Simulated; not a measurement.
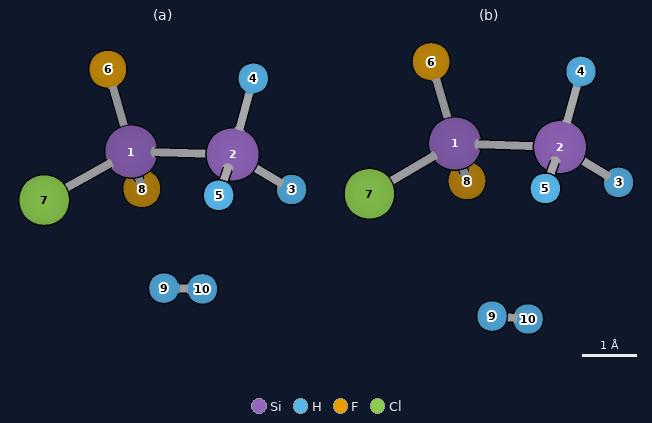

The structure of Si2H5ClF2 before (left) and after (right) a relaxation, at one scale.

The picture is a ball-and-stick view, seen at a tilt.

The run was meant to prepare an end point of a later path (reaction) calculation, from a guessed geometry; whether the relaxed structure still is that end point isn't judged here.

All numbers below come from RKS PBE0/def2-SVP.

The input:
```yaml
crystal:
  periodic: [false, false, false]
  atoms:
    - { symbol: Si, position_ang: [0.181608, -0.065795, 0.141152] }
    - { symbol: Si, position_ang: [0.122596, -0.03282, 2.395975] }
    - { symbol: H, position_ang: [-0.846532, -1.064369, 2.876935] }
    - { symbol: H, position_ang: [1.494764, -0.356999, 2.899644] }
    - { symbol: H, position_ang: [-0.284807, 1.325984, 2.864757] }
    - { symbol: F, position_ang: [1.651545, -0.490277, -0.375154] }
    - { symbol: Cl, position_ang: [-0.237638, 1.747419, -0.727409] }
    - { symbol: F, position_ang: [-0.835203, -1.147737, -0.48954] }
    - { symbol: H, position_ang: [-2.218972, 0.768649, 0.949243] }
    - { symbol: H, position_ang: [-2.362161, 0.325846, 1.498096] }
basis:
  gaussian: { orbitals: def2-SVP }
hamiltonian:
  xc: pbe0
relax:
  f_tol: 0.03
  max_steps: 50
```

Command:
```bash
dft run input.yaml --threads 2 --pin off --max-ram 3072MiB --backend cpu --events-out ev --progress --plain --runs-dir out
```

Summarise the run.

Answer. Over 6 geometry steps the energy falls by 16.9 kJ/mol. The largest force component goes from 1.2 to 0.023 eV/Å. H10 moves most after the best rigid fit: 0.58 Å. Largest moves by element: H 0.58 Å, Si 0.16 Å, F 0.15 Å, Cl 0.12 Å. Among the contacts that change: Si1–Si2 2.256 → 2.340 Å, H9–H10 0.720 → 0.761 Å, Si1–Cl7 2.054 → 2.048 Å, Si2–H4 1.497 → 1.492 Å.

Limits of the set-up: the start holds two separate molecules, 2.5 Å apart at their closest, whose relative position is a soft coordinate and is computed without a dispersion correction.

Run time: the PBE0/def2-SVP relaxation behind this (10 atoms in its input) needed 28 s of wall time on 2 threads of Intel Xeon Platinum 8259CL (Skylake/Cascade Lake), with a peak memory of 0.26 GiB. The host was shared, so the time is rough. The program was a development build.
